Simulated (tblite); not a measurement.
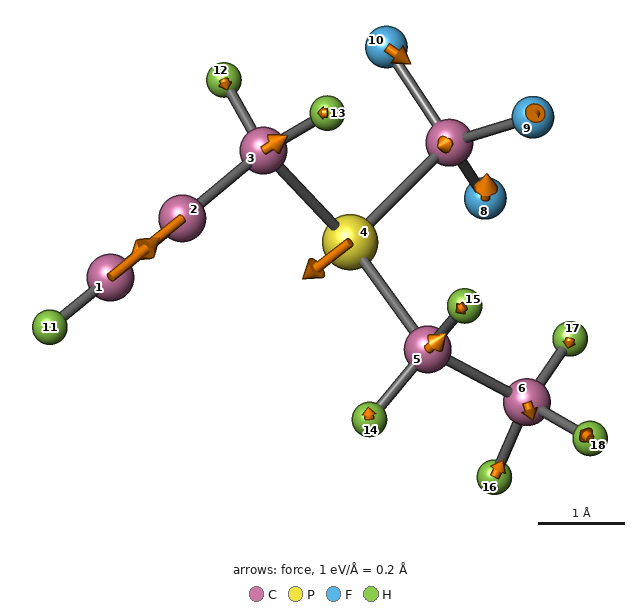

Starting geometry of C$_{6}$H$_{8}$F$_{3}$P with the computed forces as orange arrows. Style: ball-and-stick. Shown from a free direction.

Level of theory: GFN2-xTB geometry optimisation, gas phase (tblite). 

What follows when this structure is relaxed?

Answer. It isn't relaxed: the largest force vector, on a C atom, is 4.47 eV/Å. The final displacements have little in common with the starting forces (cosine between the two patterns 0.22). The largest move after the best rigid fit is that of an F atom, 0.64 Å. By element the largest moves are F 0.64 Å, H 0.53 Å, P 0.29 Å, C 0.21 Å. Near-neighbour distances that change, for instance: C–C 1.241 → 1.197 Å, C–F 1.378 → 1.339 Å, C–H 1.125 → 1.088 Å, C–P 1.868 → 1.898 Å. Among the angles between lasting bonds that change: C–P–C 112.0° → 97.4°, C–P–C 105.4° → 94.0°, C–P–C 108.9° → 98.4°. Groups turn about C–C by about 25°, C–P by about 20°. The energy falls by 118.6 kJ/mol in 106 geometry steps.

Time and hardware: the GFN2-xTB geometry optimisation behind this (18 atoms in its input) took 0.69 s of wall time on one thread of Arm Neoverse V2, with a peak memory of 0.18 GiB. The host was shared, so the time is rough.
